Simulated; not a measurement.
# Bands of 1T-CaBr₂ 6 layers along high-symmetry lines

1T-CaBr₂ 6 layers, a = 4.214 Å in the plane. The plot shows bands computed with PBE (a plane-wave cutoff of 420 eV and 12 × 12 × 1 k-points). Zero is the top of the valence band.

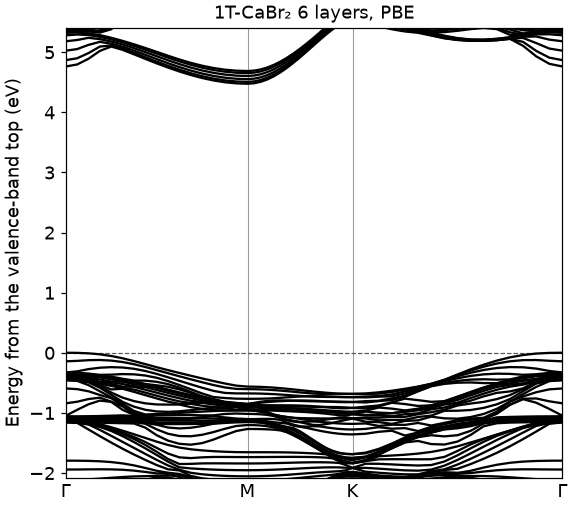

Along this path the valence-band top lies at Γ and the conduction-band bottom at M. The gap between them is 4.47 eV and indirect; the smallest vertical gap is 4.76 eV, at Γ. PBE as a rule gives too small a gap, so the measured one is probably larger. Spin–orbit coupling isn't included.

Run time: 2.6 min on 4 threads of Arm Neoverse V1, shared host (SCF, bands and DOS, PBE-D3(BJ), CaBr2, 18 atoms, k-mesh 12×12×1, cutoff 420 eV).
